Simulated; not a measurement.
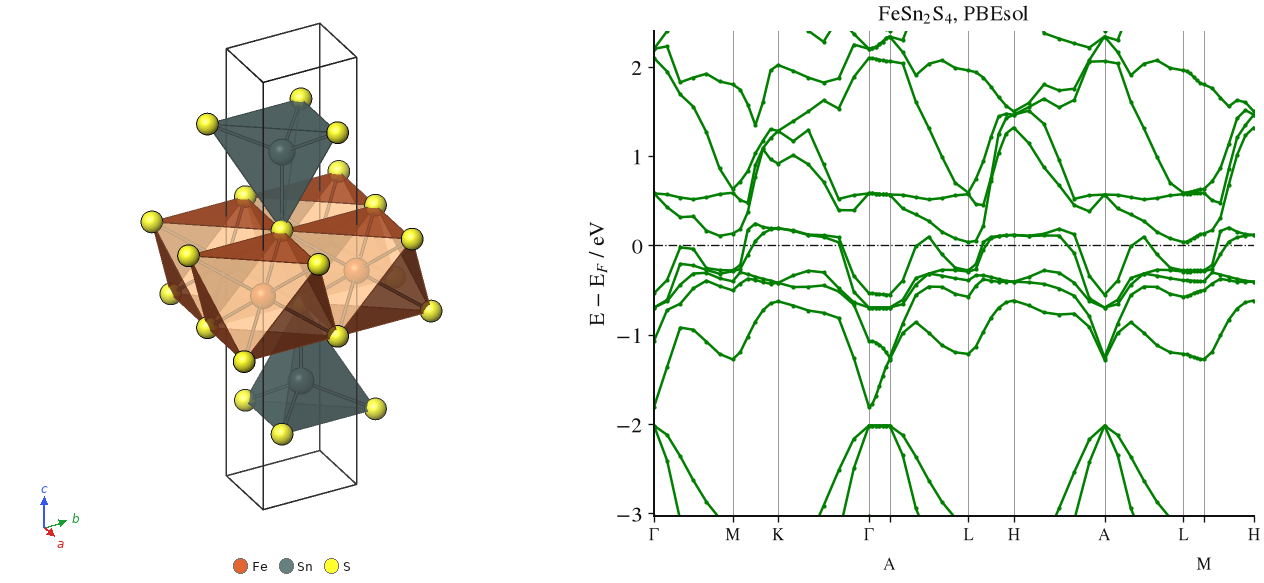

Band structure, beside the structure. Energies are counted from the Fermi level. The path runs straight from each named point to the next. The path has few k points, so lines between them are rough.

System: FeSn2S4, space group P-3m1 (No. 164), 7 atoms in the cell, a structure borrowed from another compound.

Method: DFT with PBEsol, PAW plane waves, no spin polarisation, 10×10×3 k mesh, 420 eV cutoff.

> Does this material conduct, going by its bands?

A metal: bands cross the Fermi level along this path.

> By band count a gap could open at this filling. What closes it?

The last band that the electron count would fill rises to 0.19 eV above the Fermi level at K, leaving holes there, and the next band dips to 0.55 eV below it at A, holding electrons: an overlap of 0.75 eV.

The run has no spin polarisation, so a magnetic state may lie lower. The structure was built from a prototype or by substitution, so it need not be a known phase. The atoms aren't at rest in this cell (largest force 4.3 eV/Å), so the relaxed material can differ. The cell is at 9 GPa in this functional.

Cost: the run behind this (7 atoms in its input) took 64 s of wall time on one thread (processor not recorded). The program was a development build.
